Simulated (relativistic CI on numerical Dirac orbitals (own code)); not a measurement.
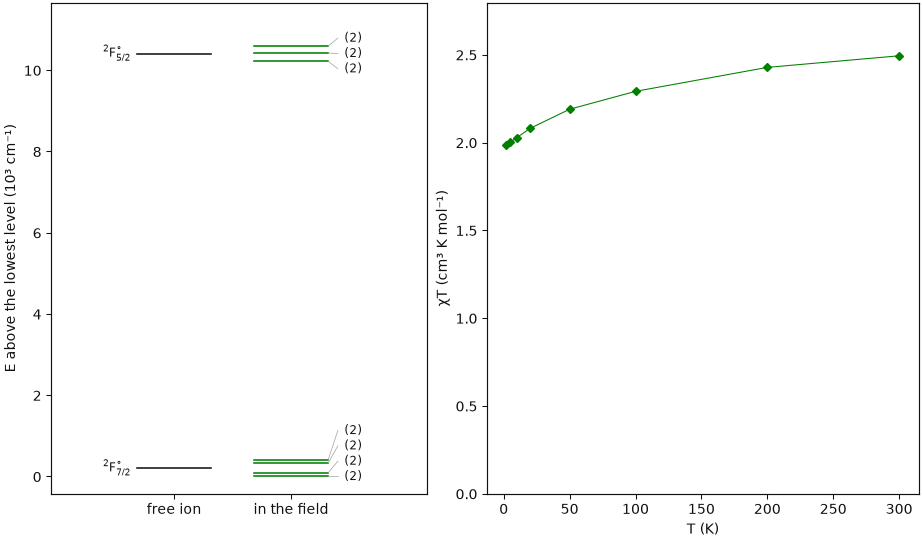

Yb³⁺ (4f¹³) in a field of C2v symmetry with B20 = −20, B22 = 400, B40 = 880, B42 = −20, B44 = 120, B60 = −140, B62 = −20, B64 = 320, B66 = −170 cm⁻¹ (Wybourne parameters). Labels give the double-group representation and, in brackets, the degeneracy; the lowest 7 of 7 levels are drawn. The calculation used relativistic configuration interaction, KLI exchange-only orbitals, Breit term, model QED, unscaled Slater integrals (radial Dirac CI code). One open-shell configuration in a parametric field without covalency; powder susceptibility by Van Vleck's formula.

> Describe the ground state and the magnetism.

The free ion's lowest level is ²F°₇/₂. The ground level is a Kramers doublet, with total spin S = 0.50 and J = 3.50 (from expectation values); its principal g values, for an effective spin of 1/2, are 0.15, 0.21 and 7.94. The next level lies at 85 cm⁻¹. The field lowers the ground state by 203 cm⁻¹ against the free ion. χT is 1.99 cm³ K mol⁻¹ at 2 K, 2.19 at 50 K and 2.49 at 300 K, an effective moment of 4.47 μB at room temperature.
